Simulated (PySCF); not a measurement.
**Run report: C18H15O3P, NMR shielding calculation**

The run: NMR shielding calculation of C18H15O3P, SMILES CC(=O)c1ccc(P(=O)(c2ccccc2)c2ccccc2)o1. Method and program: GIAO PBE0/pcSseg-2 NMR shielding, non-relativistic, gas phase (PySCF 2.14.0).

The geometry comes from this level: PBE0-D3(BJ)/def2-SVP. Figures and captions count atoms from 1; the log counts them from 0 in places.

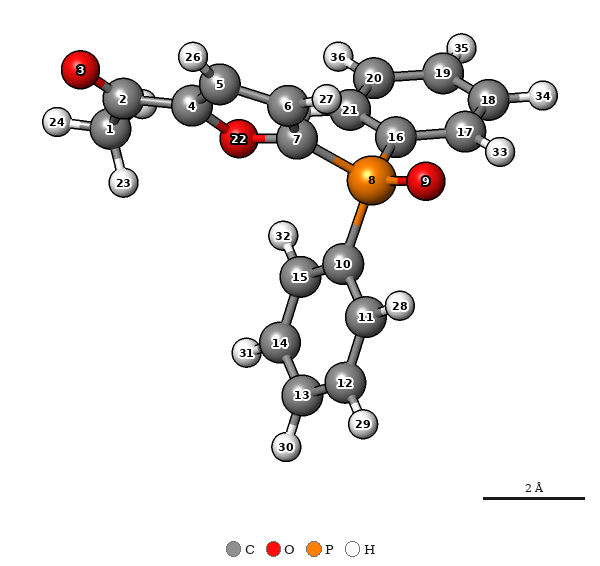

The structure as given in the input (ball-and-stick view, seen at a tilt; atoms are numbered from 1 in the order of the input). Bond lengths as drawn: C–C 1.37 to 1.51 Å, C–H 1.09 to 1.10 Å, C–O 1.21 to 1.36 Å, C–P 1.81 Å and O–P 1.50 Å.

### Results in brief

```csv
quantity,value
outcome,converged
total energy,−1261.151819 hartree
HOMO,−7.21 eV
LUMO,−1.98 eV
dipole moment,4.23 D
"isotropic shielding, C",−10.7 to 155.5 ppm
"isotropic shielding, O",−293.8 to 272.7 ppm
"isotropic shielding, P",310.2 ppm
"isotropic shielding, H",22.4 to 29.1 ppm
hardware,"4 CPU threads, shared host"
wall time,3.5 min (CPU time 13 min)
peak memory,4.3 GiB
```

### The input
```
{"job": {"kind": "nmr", "xc": "PBE0", "basis": "pcSseg-2", "pop": true}, "charge": 0, "multiplicity": 1}
C      2.376705    -2.296464     3.784247
C      3.272678    -1.182345     3.310278
O      4.384056    -0.991654     3.753509
C      2.739556    -0.302647     2.257806
C      3.288398     0.781471     1.620460
C      2.318054     1.228665     0.684794
C      1.244972     0.385878     0.822359
P     -0.297831     0.376706    -0.119601
O     -0.254158     1.381432    -1.230170
C     -0.463704    -1.331647    -0.708147
C     -0.303652    -1.525997    -2.083376
C     -0.391623    -2.811231    -2.614897
C     -0.637284    -3.898237    -1.777536
C     -0.801866    -3.702700    -0.405369
C     -0.718521    -2.421075     0.131862
C     -1.630411     0.670957     1.073323
C     -2.704912     1.435898     0.607157
C     -3.783608     1.701192     1.447243
C     -3.788052     1.211336     2.752642
C     -2.709816     0.461534     3.223035
C     -1.627909     0.191490     2.388068
O      1.495806    -0.542546     1.770163
H      2.065129    -2.929957     2.939615
H      2.913642    -2.894389     4.529909
H      1.458034    -1.882978     4.229601
H      4.279042     1.184794     1.816724
H      2.376277     2.056107    -0.018726
H     -0.118521    -0.655337    -2.717964
H     -0.269654    -2.964439    -3.689781
H     -0.706415    -4.905314    -2.196003
H     -1.002874    -4.554584     0.248452
H     -0.861421    -2.272132     1.204535
H     -2.669797     1.827136    -0.412885
H     -4.621911     2.299772     1.083089
H     -4.633224     1.422917     3.412035
H     -2.708024     0.091725     4.251022
H     -0.774499    -0.375545     2.767288
```

The first line tells a small driver script what to run in PySCF; the rest is the geometry in Å.

Launched with:
```bash
OMP_NUM_THREADS=4 python <driver script> task.json out
```

### Output
```
nearly dependent basis: matrix products in double precision
start: PBE on a coarse grid of 31935 points
cycle   1  E = -1260.5848154848  dE =  3.618e+00  |g| = 1.556e+00  |ddm| = 5.400e+00
cycle   2  E = -1255.1699674275  dE =  5.415e+00  |g| = 4.625e+00  |ddm| = 1.862e+01
cycle   3  E = -1260.5132212580  dE = -5.343e+00  |g| = 1.435e+00  |ddm| = 1.815e+01
cycle   4  E = -1261.0407100105  dE = -5.275e-01  |g| = 3.814e-01  |ddm| = 2.113e+00
cycle   5  E = -1261.0182528274  dE =  2.246e-02  |g| = 4.778e-01  |ddm| = 1.328e+00
cycle   6  E = -1261.0768964480  dE = -5.864e-02  |g| = 1.011e-01  |ddm| = 7.764e-01
cycle   7  E = -1261.0788118821  dE = -1.915e-03  |g| = 4.959e-02  |ddm| = 2.301e-01
cycle   8  E = -1261.0793455610  dE = -5.337e-04  |g| = 1.979e-02  |ddm| = 7.280e-02
cycle   9  E = -1261.0794242001  dE = -7.864e-05  |g| = 7.399e-03  |ddm| = 3.209e-02
final grid: 294221 points
cycle  10  E = -1261.1499543296  dE = -1.447e-02  |g| = 9.375e-02  |ddm| = 1.080e+00
cycle  11  E = -1261.1457414779  dE =  4.213e-03  |g| = 1.773e-01  |ddm| = 3.829e-01
cycle  12  E = -1261.1517241700  dE = -5.983e-03  |g| = 2.110e-02  |ddm| = 2.734e-01
cycle  13  E = -1261.1517960565  dE = -7.189e-05  |g| = 1.028e-02  |ddm| = 4.030e-02
cycle  14  E = -1261.1518165729  dE = -2.052e-05  |g| = 2.955e-03  |ddm| = 1.721e-02
cycle  15  E = -1261.1518185884  dE = -2.016e-06  |g| = 1.109e-03  |ddm| = 6.362e-03
cycle  16  E = -1261.1518188589  dE = -2.705e-07  |g| = 4.186e-04  |ddm| = 1.692e-03
cycle  17  E = -1261.1518188903  dE = -3.139e-08  |g| = 1.061e-04  |ddm| = 7.086e-04
cycle  18  E = -1261.1518188923  dE = -2.046e-09  |g| = 4.726e-05  |ddm| = 2.929e-04
converged SCF energy = -1261.1518188923

GIAO shielding tensors (ppm)
atom      isotropic    diamagn.    paramagn.     s11        s22        s33       span
  0 C      155.470     246.783     -91.314    139.809    140.692    185.908     46.098
  1 C      -10.718     248.534    -259.252   -105.185    -21.271     94.302    199.487
  2 O     -293.778     387.053    -680.831   -858.576   -373.332    350.573   1209.148
  3 C       17.259     261.812    -244.552    -54.753     23.317     83.214    137.967
  4 C       59.101     260.990    -201.890    -21.347     33.903    164.746    186.094
  5 C       51.969     261.871    -209.901    -41.107     39.117    157.898    199.005
  6 C       20.491     262.927    -242.436    -61.452     32.256     90.670    152.121
  7 P      310.203     976.663    -666.460    216.751    232.980    480.879    264.127
  8 O      272.722     402.926    -130.204    175.134    312.918    330.115    154.981
  9 C       39.928     264.666    -224.738    -52.349     11.311    160.822    213.171
 10 C       41.388     258.114    -216.726    -76.048     16.148    184.063    260.112
 11 C       45.882     254.854    -208.972    -67.246     29.762    175.131    242.377
 12 C       43.011     252.728    -209.716    -71.677     26.291    174.421    246.098
 13 C       47.226     255.307    -208.080    -66.966     34.002    174.644    241.610
 14 C       43.812     258.027    -214.215    -66.177     21.820    175.793    241.970
 15 C       39.359     266.324    -226.965    -53.310     10.315    161.070    214.380
 16 C       41.432     257.197    -215.764    -75.846     16.921    183.221    259.067
 17 C       45.284     254.070    -208.786    -68.951     29.346    175.456    244.407
 18 C       42.654     251.888    -209.234    -72.417     25.963    174.416    246.834
 19 C       47.164     254.206    -207.042    -67.059     33.663    174.890    241.949
 20 C       45.046     258.158    -213.111    -65.372     25.916    174.594    239.966
 21 O       25.095     402.898    -377.804   -129.914    -29.843    235.040    364.954
 22 H       28.428      33.331      -4.902     23.836     29.702     31.746      7.910
 23 H       29.075      25.016       4.059     25.353     27.483     34.390      9.037
 24 H       28.456      31.739      -3.283     24.389     29.765     31.214      6.825
 25 H       23.804      30.888      -7.085     20.605     24.965     25.840      5.234
 26 H       23.625      36.735     -13.109     20.109     22.599     28.169      8.060
 27 H       22.446      37.431     -14.985     17.643     20.243     29.452     11.809
 28 H       23.512      29.813      -6.301     19.717     23.762     27.059      7.342
 29 H       23.568      25.971      -2.403     20.017     23.940     26.746      6.729
 30 H       23.623      30.010      -6.388     19.795     23.151     27.922      8.127
 31 H       22.974      37.974     -15.000     18.643     21.081     29.197     10.554
 32 H       22.557      36.956     -14.399     17.567     20.513     29.591     12.025
 33 H       23.466      28.358      -4.892     19.646     23.646     27.105      7.458
 34 H       23.473      24.375      -0.902     19.934     23.789     26.696      6.762
 35 H       23.498      29.384      -5.886     19.607     23.122     27.764      8.157
 36 H       22.602      38.515     -15.913     17.422     21.800     28.584     11.161
```

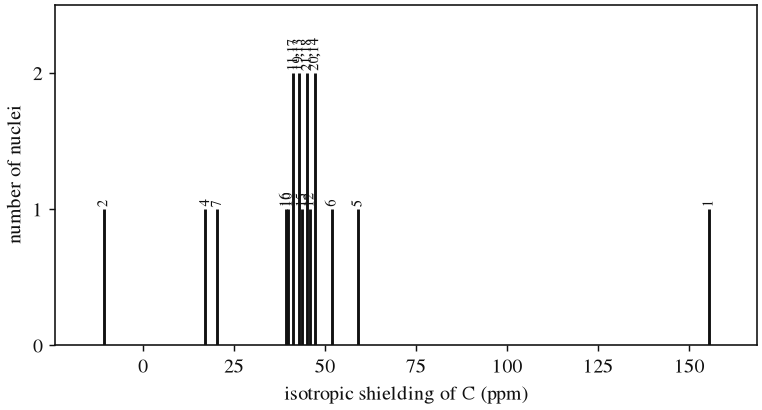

Isotropic shieldings of the carbon nuclei in this fixed geometry, labelled by atom number; shielding grows to the right, so chemical shift grows to the left. The least shielded is C2 (−10.7 ppm), the most shielded C1 (155.5 ppm).

Hardware: 4 threads of Arm Neoverse V2. The machine was shared with other jobs.
